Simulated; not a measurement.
Li2Se: single-point calculation

System: Li2Se (3 atoms in the cell).
Method: DFT, r2SCAN, plane waves, PAW, no spin polarisation.

The structure was built on a prototype by a generator. The geometry comes from this level: r2SCAN. It belongs to a series of runs on one base structure; here: basis.ecutwfc = 250. Figures and captions count atoms from 1; the log counts them from 0 in places.

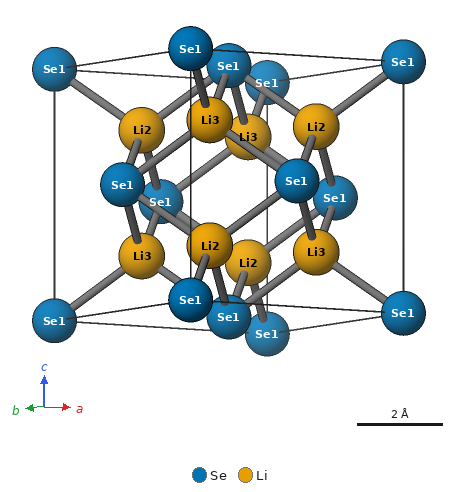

*The structure (ball-and-stick view of the cell 4 times as large as that of the calculation, set on its symmetry axes, seen at an oblique angle; atoms are numbered from 1 in the order of the input). An atom can appear more than once, as a periodic image.*

Near neighbours in the periodic cell (some may lie outside the picture): Se has 8 Li at 2.59 Å; Li has 4 Se at 2.59 Å.

### The input
```yaml
crystal:
  lattice:
    - [0.0, 2.9935210614, 2.9935210614]
    - [2.9935210614, 0.0, 2.9935210614]
    - [2.9935210614, 2.9935210614, 0.0]
  atoms:
    - { symbol: Se, position: [0.0, 0.0, 0.0] }
    - { symbol: Li, position: [0.25, 0.25, 0.25] }
    - { symbol: Li, position: [0.75, 0.75, 0.75] }
kpoints:
  mp_grid: { grid: [6, 6, 6] }
hamiltonian:
  xc: r2scan
scf:
  occupations: { method: fixed }
  n_extra_bands: 4
output:
  forces: true
  stress: true
  eigenvalues: true
basis:
  ecutwfc: 250
```

Launch command:
```bash
dft run input.yaml --threads 4 --pin off --max-ram 3686MiB --backend cpu --events-out ev --progress --plain --runs-dir out
```

### What the program printed
```
Warning: basis.ecutwfc = 250 eV is below the records' recommended 500 eV, and the density's cutoff is lower with it unless basis.ecutrho_ratio is high enough to keep the records' density cutoff: compare with a run at a higher cutoff
scf.n_extra_bands = 4 over 11 filled bands (N_el = 22.0): the run solves 15 bands
Engine: dft, aarch64-unknown-linux-gnu
Pseudopotentials: kind: paw
Pseudopotential: Se, paw, valence charge 16, recommended cutoff 500 eV (meta_gga), Se.paw
Pseudopotential: Li, paw, valence charge 3, recommended cutoff 500 eV (meta_gga), Li.paw
Functional definition: r2SCAN
  parameter k0 = 0.174
  parameter k1 = 0.065
  parameter a1 = 4.9479
  exchange = r2scan_x(k0 = k0, k1 = k1, a1 = a1)
  correlation = r2scan_c
Crystal: 3 atoms, lattice volume = 53.651 Å³
Basis set: ecut = 250 eV, 531 PW (Γ), exchange–correlation on 96×96×96 points (64 copies of the dense FFT grid, shifted against one another)
Bands: 15, of which v1, the nominal top of the filled ones, is band 11 counted from 1 (10 counted from 0)
Symmetry: 48 space group operations
Space group: Fm-3m (ITA 225), of the structure as read, at distance tolerance 3.8e-5 Å
k-points: 16 of 216
Non-local potential: Se, projectors of the file, l = 0: 2, l = 1: 2, l = 2: 3, l = 3: 1
Non-local potential: Li, projectors of the file, l = 0: 3, l = 1: 2, l = 2: 1
PAW form: soft (Blöchl's): semilocal exchange-correlation on the pseudo side does not see the compensation charge
PAW frozen core: Se, regenerated for the run's functional (the file was generated under x = pbe(κ = 0.804, μ = 0.2195149727645171), c = pbe(β = 0.06672455060314922))
PAW one-centre angular grid: Se, 590 points (default); XC on 160 Gauss nodes
PAW one-centre angular grid: Li, 302 points (default); XC on 327 of its mesh's 2665 points in the sphere
Initial density: superposition of atomic densities (neutral atoms: chi_scale 0, normalization atom), corrected by the library's trained network
Initial wavefunctions: pseudopotential atomic-orbital guess
Functional: x = r2scan, c = r2scan; τ floored in thin density (d = 2e-4 eV/Å³)
SCF iter   1: F=—  HF=-5892.143423 eV  |F-HF|=—  |Δ(HF+E_count)|=         —  Δρ=3.79e-3  dr2=1.04e-2  dr2_τ=6.78e-3  ethr=1.77e-3  ⟨swp⟩=3.5  Hψ=929  notcnv=0  defer=15
preconditioner: auto → none  [insulator: Δε(μ)=3.533 eV  Ē_g=11.339 eV  n_scr=14 (ndim 8)  ℏωp=14.3 eV  f_vac=0.049  ε∞_Penn≈2.6]
SCF iter   2: F=—  HF=-5892.169214 eV  |F-HF|=—  |Δ(HF+E_count)|=   2.58e-2  Δρ=2.21e-3  dr2=4.45e-3  dr2_τ=7.23e-5  ethr=4.72e-5  ⟨swp⟩=2.3  Hψ=586  notcnv=0  defer=27
SCF iter   3: F=—  HF=-5892.166057 eV  |F-HF|=—  |Δ(HF+E_count)|=   3.16e-3  Δρ=1.08e-3  dr2=5.47e-4  dr2_τ=5.01e-5  ethr=2.02e-5  ⟨swp⟩=2.0  Hψ=453  notcnv=0  defer=27
SCF iter   4: F=—  HF=-5892.165889 eV  |F-HF|=—  |Δ(HF+E_count)|=   1.68e-4  Δρ=4.18e-4  dr2=3.67e-5  dr2_τ=1.07e-6  ethr=2.49e-6  ⟨swp⟩=3.0  Hψ=425  notcnv=0  defer=27
SCF iter   5: F=—  HF=-5892.165894 eV  |F-HF|=—  |Δ(HF+E_count)|=   5.35e-6  Δρ=2.33e-5  dr2=5.76e-7  dr2_τ=7.38e-9  ethr=1.67e-7  ⟨swp⟩=1.9  Hψ=279  notcnv=0
SCF iter   6: F=-5892.165895 eV  HF=-5892.165895 eV  |F-HF|=2.85e-8  |Δ(HF+E_count)|=   2.59e-7  Δρ=9.63e-6  dr2=6.94e-8  dr2_τ=7.15e-10  ethr=4.55e-10  ⟨swp⟩=5.9  Hψ=1041  notcnv=0
SCF 1 converged in 6 iterations: F = -5892.165895 eV  dr2 = 6.94e-8
  greatest PAW one-centre occupation: 0.999 electrons in one spin orbital (limit 2), on the Se atom at site 0 (counted from 0), in its partial waves of l = 2
SCF converged after 6 iterations
Free energy (F): -5892.165895 eV
Harris-Foulkes:  -5892.165895 eV  (|F-HF|=2.85e-8)
Internal energy: -5892.165895 eV  (E = F + TS)
E sigma→0 (E₀):  -5892.165895 eV
Fermi energy:    3.167971 eV
--- Per-component energies (eV) ---
  E_band       = -617.163515
  E_kinetic    = 165.396047
  E_local      = -3017.792214  (includes V_loc(G=0)·N_el)
  E_nonlocal   = -651.247991
  E_hartree    = 1433.102843
  E_xc         = -121.058067
  E_vxc        = -138.015962  (∫ρ·V_xc dr)
  E_paw        = -1979.310303  (= ΣΔE_a)
  E_vpaw       = 151.250801  (= ΣTr[D̂ρ^β])
  E_aug_tail   = -0.013289  (compensation charges beyond the density's cutoff)
  E_vtau       = 7.061147  (kinetic-family band-sum trace: ∫τ·v_τ [+ j·A + Jᵃ·Aᵃ] dr)
  E_ewald      = -1719.478150
  E_core_change = -1.764770  (= ΣΔE_core)
  E_smearing   = -0.000000  (= −TS)
  E_closure    = -0.000000  (closes the sum)
  Σ components = -5892.165895   (vs F -5892.165895, Δ=0.00e0)
--- Forces (eV/Å), atoms counted from 1 ---
  atom   1  Se     0.00000000    -0.00000000     0.00000000
  atom   2  Li    -0.00000000    -0.00000000     0.00000000
  atom   3  Li    -0.00000000     0.00000000     0.00000000
  max |Σ_I F_I| component: 7.40e-17 eV/Å
--- Stress (GPa, compression-positive) ---
       -0.310861      -0.000000       0.000000
       -0.000000      -0.310861       0.000000
       -0.000000      -0.000000      -0.310861
  P = ⅓ Tr σ = -0.3109 GPa (-3.109 kbar)
--- Band table (eV; the first three rows and the last of 16) ---
  k-point 0: bands = ["-43.9864", "-43.9864", "-43.9864", "-43.9761", "-43.9761", "-42.9251", "-42.9059", "-8.6592", "3.1680", "3.1680", "3.1680", "7.2556", "9.5484", "9.5484", "9.5484"]
  k-point 1: bands = ["-43.9681", "-43.9681", "-43.9573", "-43.9532", "-43.9532", "-42.9200", "-42.8953", "-8.5680", "2.1658", "3.0182", "3.0182", "7.9925", "9.9345", "9.9345", "10.2020"]
  k-point 2: bands = ["-43.9706", "-43.9656", "-43.9656", "-43.9546", "-43.9546", "-42.9142", "-42.9019", "-8.3730", "0.7886", "2.7597", "2.7597", "8.7696", "10.0382", "10.0382", "11.3688"]
  k-point 15: bands = ["-43.9662", "-43.9591", "-43.9560", "-43.9462", "-43.9405", "-42.9071", "-42.9030", "-8.1408", "1.0454", "1.4775", "1.4975", "7.9621", "11.0185", "11.5586", "13.3807"]
```

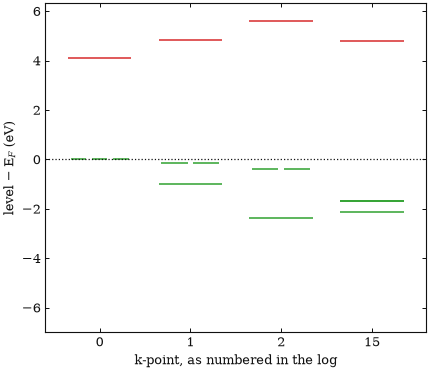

*Kohn–Sham levels near the Fermi level (dotted) at the few k-points that the log prints; levels within 0.02 eV of each other stand side by side.*

Among these points the highest filled and lowest empty levels are 4.09 eV apart; the gap on the full mesh, 3.50 eV, has an edge at a point that isn't printed.

### Summary

| quantity | value |
| --- | --- |
| outcome | converged |
| space group (tolerance 0.01 Å) | Fm-3m (225) |
| electrons treated | 22 |
| free energy | −5892.1659 eV |
| Fermi energy | 3.168 eV |
| gap on the k-point mesh | 3.50 eV |
| pressure | −0.31 GPa |
| largest force (length of the vector) | under 0.001 eV/Å |
| hardware | 4 threads of Arm Neoverse V1, 112 GiB of memory available, shared host |
| wall time | 0.6 s (CPU time 1.6 s) |
| peak memory | 0.34 GiB |

Settings chosen away from the usual ones: basis.ecutwfc = 250. The program warns: the cutoff is below the recommended one.
